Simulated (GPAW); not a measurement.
Two runs on HfSeS (1T multilayer).

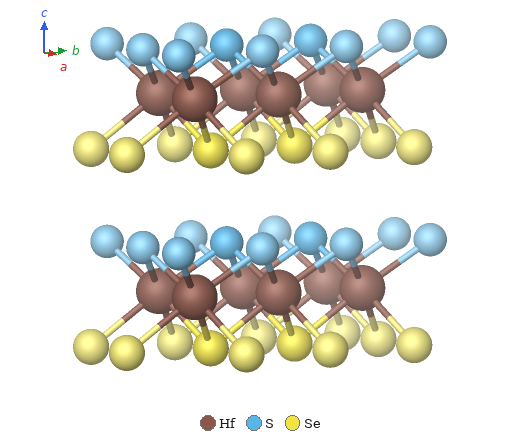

The structure (hafnium brown, sulfur blue, selenium yellow). 1×2×1 cells are drawn. Some periodic images of atoms are drawn too.

The cell holds 6 atoms: 2 Hf, 2 S and 2 Se. Its edges and angles: a = 3.618 Å, b = 3.618 Å, c = 20.100 Å, α = 90.0°, β = 90.0°, γ = 120.0°. It derives from HfSeS. Vacuum lies along c.

```xyz
6
Lattice="3.6180 0.0000 0.0000 -1.8090 3.1333 0.0000 0.0000 0.0000 20.1000" Properties=species:S:1:pos:R:3
Hf    0.0000    0.0000    7.2037
S     0.0000    2.0888    8.5952
Se    1.8090    1.0444    5.5917
Hf    0.0000    0.0000   13.0453
S     0.0000    2.0888   14.4317
Se    1.8090    1.0444   11.4308
```

The structure was relaxed with LDA. The runs that relaxed it are not among those shown. Spin-orbit coupling is left out unless a run names it.

The first (GPAW, one-shot HSE06 on LDA, PAW, 9×9×1 mesh, static) moved the gap on the mesh from 0.47 eV to 1.43 eV.

What gap does the second give (GPAW, G0W0 on LDA, PAW, 9×9×1 mesh, 172 bands, screening to 48 eV, full frequency, Hilbert transform)?

1.37 eV, that is −0.06 eV from the first. The hybrid holds a fixed share of exchange, while G0W0 computes the screening of this system.

These stock PAW sets were not made for GW; the filled d or f shell of Hf and Se lies in the frozen core, which bears on start and correction.

In the G0W0 run levels were corrected at 2 k points alone, so a gap called «on the mesh» is the least over those, and an edge elsewhere would be missed.

Wall times in the study that this comes from, which may hold more runs than are used here (GPAW, HfSeS, 6 atoms, cutoff 450 eV):

| run | level | k-mesh | bands | screening cutoff | frequencies | hardware | wall time |
| --- | --- | --- | --- | --- | --- | --- | --- |
| SCF | LDA | 12×12×1 | – | – | – | 8 MPI ranks of Arm Neoverse V1, shared host | 27 s |
| states at fixed density | LDA | 9×9×1 | 380 | – | – | 8 MPI ranks of Arm Neoverse V1, shared host | 5.4 min |
| G0W0 | LDA | 9×9×1 | 172 | 48 eV | full frequency | 8 MPI ranks of Arm Neoverse V1, shared host | 7.5 min |
| hybrid levels | HSE06 on LDA | 9×9×1 | – | – | – | 8 MPI ranks of Arm Neoverse V1, overloaded host | 22 s |

Each time is that of one step. Some steps read the files of earlier runs, which need not all be listed here.

[Paths, hosts, dates, memory and timing lines, banners, echoed tables and standing remarks are left out of the program output.]

[Logs are printed without paths, hosts, clocks, repeated set-up lines and the standing remarks that a program may print on its own settings, such as how far it seeks lower states.]

[Runs of the session that timed out or met a known fault of the program may be left out.]

[Hosts, paths, dates, database ids (printed as entryN), source tags and the programs' standing remarks are cut or masked in the printed files.]
